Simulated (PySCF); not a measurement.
# Run report: Si₂AsH₇, geometry relaxation

The run: geometry relaxation of Si₂AsH₇, SMILES [SiH3][AsH][SiH3]. Method and program: PBE0-D3(BJ)/def2-SVP geometry optimisation, gas phase (PySCF 2.14.0).

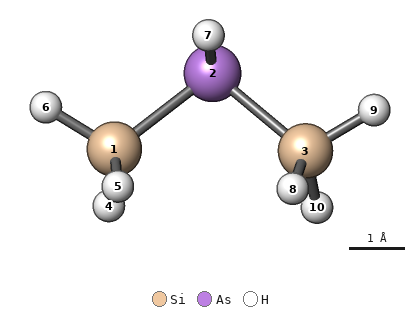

The starting structure (ball-and-stick view, seen at a tilt; atoms are numbered from 1 in the order of the input).

### The input
```
{"job": {"xc": "PBE0", "basis": "def2-SVP", "d3": "d3bj", "grid": 2, "kind": "geom"}, "charge": 0, "multiplicity": 1}
Si    -0.461388    -1.693560     0.132826
As    -0.960032     0.266463    -1.002674
Si     0.784293     1.563798    -0.194902
H      0.676219    -2.357199    -0.518981
H     -0.114293    -1.525969     1.551555
H     -1.603684    -2.616435     0.079813
H     -1.915942     0.737361     0.062309
H      1.036876     1.451737     1.248890
H      0.530577     2.983282    -0.474778
H      2.027374     1.190522    -0.884059
```

The first line tells a small driver script what to run in PySCF; the rest is the geometry in Å.

Run on 1 CPU thread, shared host.

Launched with:
```bash
OMP_NUM_THREADS=1 python <driver script> task.json out
```

### The program's output
```
step   0  E = -2818.09406852  max force = 0.014322
step   1  E = -2818.09720754  max force = 0.001965
step   2  E = -2818.09730352  max force = 0.000454
step   3  E = -2818.09732054  max force = 0.000299
step   4  E = -2818.09732672  max force = 0.000219
optimisation converged
```

### Trajectory as extended XYZ (Å, eV, eV/Å), 5 frames, from step=0 to step=4
```
10
Properties=species:S:1:pos:R:3:forces:R:3 step=0 energy=-76684.24554
Si   -0.4614   -1.6936    0.1328    0.1517  -0.2052   0.2183
As   -0.9600    0.2665   -1.0027   -0.3842   0.0647  -0.7364
Si    0.7843    1.5638   -0.1949    0.2689   0.0821   0.1868
H     0.6762   -2.3572   -0.5190    0.3819  -0.1411  -0.2954
H    -0.1143   -1.5260    1.5516    0.1187   0.1787   0.4749
H    -1.6037   -2.6164    0.0798   -0.4511  -0.2092  -0.1184
H    -1.9159    0.7374    0.0623   -0.2361   0.1163   0.2347
H     1.0369    1.4517    1.2489    0.0030  -0.1295   0.5090
H     0.5306    2.9833   -0.4748   -0.2093   0.4424  -0.1797
H     2.0274    1.1905   -0.8841    0.3563  -0.1991  -0.2937
10
Properties=species:S:1:pos:R:3:forces:R:3 step=1 energy=-76684.33096
Si   -0.4356   -1.6923    0.1560   -0.0509   0.0194  -0.0461
As   -1.0032    0.2803   -1.0284   -0.0616   0.0332   0.1011
Si    0.8040    1.5537   -0.1746   -0.0530   0.0100  -0.0441
H     0.7316   -2.3172   -0.5408   -0.0255   0.0076   0.0346
H    -0.0849   -1.4509    1.5906   -0.0044  -0.0162  -0.0291
H    -1.6120   -2.6131    0.0741    0.0595  -0.0115   0.0347
H    -1.9635    0.7584    0.0688    0.0972  -0.0458  -0.0880
H     1.0105    1.3889    1.2984    0.0061   0.0105  -0.0321
H     0.5216    2.9898   -0.4849    0.0538  -0.0242   0.0345
H     2.0402    1.1241   -0.8994   -0.0212   0.0170   0.0346
10
Properties=species:S:1:pos:R:3:forces:R:3 step=2 energy=-76684.33357
Si   -0.4394   -1.6882    0.1531   -0.0109   0.0211  -0.0223
As   -1.0101    0.2825   -1.0321    0.0059  -0.0028  -0.0067
Si    0.7984    1.5524   -0.1772   -0.0233  -0.0126  -0.0188
H     0.7295   -2.3099   -0.5388    0.0053  -0.0038   0.0034
H    -0.0841   -1.4427    1.5840   -0.0009   0.0010   0.0055
H    -1.6022   -2.6235    0.0858    0.0087  -0.0121   0.0103
H    -1.9601    0.7568    0.0638   -0.0062   0.0037   0.0124
H     1.0055    1.3818    1.2932   -0.0006   0.0011   0.0053
H     0.5367    2.9925   -0.4757    0.0149   0.0047   0.0078
H     2.0344    1.1199   -0.8961    0.0070  -0.0004   0.0032
10
Properties=species:S:1:pos:R:3:forces:R:3 step=3 energy=-76684.33403
Si   -0.4394   -1.6826    0.1508    0.0056   0.0033   0.0003
As   -1.0171    0.2847   -1.0353   -0.0052   0.0008  -0.0154
Si    0.7948    1.5477   -0.1788    0.0021  -0.0063   0.0010
H     0.7328   -2.3006   -0.5389    0.0049  -0.0003  -0.0024
H    -0.0823   -1.4314    1.5804   -0.0018   0.0035   0.0046
H    -1.5936   -2.6287    0.0923   -0.0022  -0.0051  -0.0003
H    -1.9644    0.7587    0.0631   -0.0056   0.0033   0.0113
H     0.9992    1.3723    1.2915   -0.0033  -0.0004   0.0049
H     0.5474    2.9914   -0.4709    0.0018   0.0049  -0.0019
H     2.0311    1.1102   -0.8943    0.0038  -0.0037  -0.0022
10
Properties=species:S:1:pos:R:3:forces:R:3 step=4 energy=-76684.33420
Si   -0.4384   -1.6777    0.1497    0.0078  -0.0072   0.0078
As   -1.0236    0.2870   -1.0371   -0.0104   0.0032  -0.0097
Si    0.7926    1.5430   -0.1797    0.0113   0.0013   0.0067
H     0.7372   -2.2906   -0.5395    0.0012   0.0023  -0.0014
H    -0.0815   -1.4218    1.5788   -0.0026   0.0020   0.0005
H    -1.5864   -2.6319    0.0951   -0.0021   0.0002  -0.0038
H    -1.9685    0.7607    0.0643    0.0004   0.0003   0.0048
H     0.9936    1.3650    1.2912   -0.0032   0.0004   0.0004
H     0.5558    2.9890   -0.4698   -0.0017   0.0005  -0.0043
H     2.0280    1.0988   -0.8931   -0.0007  -0.0031  -0.0011
```

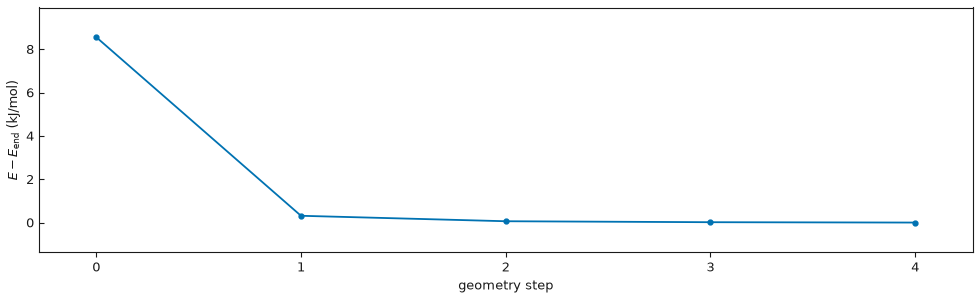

Progress of the relaxation, step by step (steps are counted from 0).

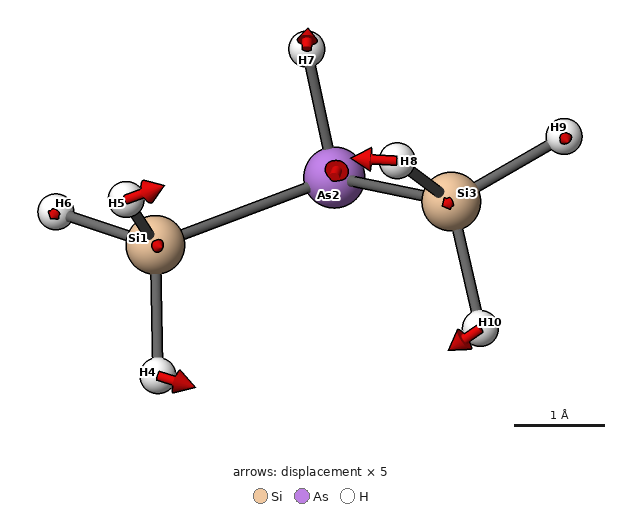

The starting structure with the displacements as red arrows, magnified 5 times (ball-and-stick view, seen at a tilt). The two geometries are laid on each other by the best rigid fit. The energy falls by 8.55 kJ/mol in 4 geometry steps. Largest force component: 0.74 eV/Å at the start, 0.011 eV/Å at the end. The largest moves after the best rigid fit, 0.11 Å, are those of H5 and H8. Largest moves by element: H 0.11 Å, As 0.08 Å, Si 0.03 Å. Distances before and after: As2–Si3 2.319 → 2.369 Å, Si1–H5 1.470 → 1.495 Å, Si1–H4 1.470 → 1.494 Å, As2–H7 1.507 → 1.527 Å. Among the angles that change: Si1–As2–Si3 98.1° → 94.0°. (Atoms are counted from 1 in the order of the input.)

### Key numbers

```tsv
quantity	value
outcome	converged
total energy	−2818.097327 hartree
dipole moment	0.54 D
point group	Cs
wall time	47 s
peak memory	0.52 GiB
```
